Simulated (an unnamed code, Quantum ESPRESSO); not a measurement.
# 1T-HfTe2, 2 layers, AA stacking: the dipole at a withheld member of a series

**Set-up.** Quantum ESPRESSO 7.5, PBE, GBRV ultrasoft. Cell and atoms are relaxed without a field with a D3(BJ) correction and then held. Sawtooth field with dipole correction, 17 Å of vacuum in the starting cell, Fermi-Dirac smearing of 0.002 Ry; bands along a path at each field. The series steps the field along the normal.

```
field along the normal  dipole (e Å)
                 0 V/Å        −0.000
              0.05 V/Å         0.046
               0.1 V/Å         0.093
               0.2 V/Å         0.186
               0.3 V/Å         0.279
```

**Question.** What is the dipole at 0.4 V/Å?

**Worked estimate.** The rows at 0.2 V/Å and 0.3 V/Å give a slope of (0.279 − (0.186))/(0.3 − (0.2)) = 0.93, so a straight line gives 0.372 e Å. A parabola through these and the row at 0.1 V/Å gives 0.372 e Å.

What the calculation gave: 0.372 e Å. The line misses by 0.000 and the parabola by 0.000 e Å. Both misses are under 5 % of the step from the nearer row.

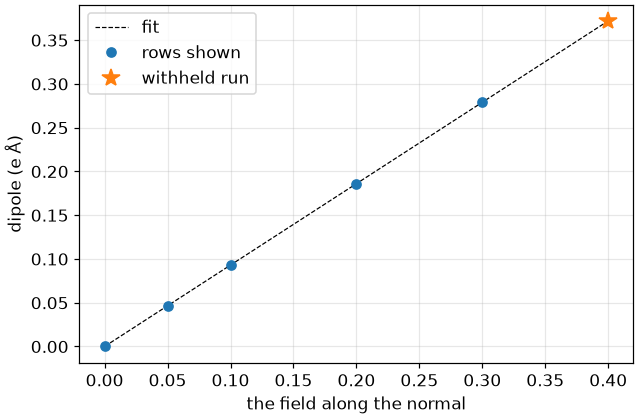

The rows shown, the fit and the withheld run.

**Limits.** Ions are held; semilocal gaps are too small; in strong fields empty levels can belong to the vacuum; one stacking. Members without a usable value, or on the other side of zero field or charge, are not listed.

Wall times in the study that this comes from, which may hold more runs than are used here (PBE, HfTe2, 6 atoms), all on 4 MPI ranks of Arm Neoverse V2, shared host:

| program | run | k-mesh | cutoff | runs | wall time |
| --- | --- | --- | --- | --- | --- |
| Quantum ESPRESSO's pw.x | SCF | 6×6×1 | 40 Ry | 11 | 62 to 87 s each |
| Quantum ESPRESSO's pp.x | post-processing | – | – | 11 | 1.1 to 1.2 s each |
| Quantum ESPRESSO's pw.x | bands at fixed density | – | 40 Ry | 11 | 37 to 41 s each |

Each time is that of one step. Some steps read the files of earlier runs, which need not all be listed here.

[Logs are printed without paths, hosts, clocks, repeated set-up lines and the standing remarks that a program may print on its own settings, such as how far it seeks lower states.]
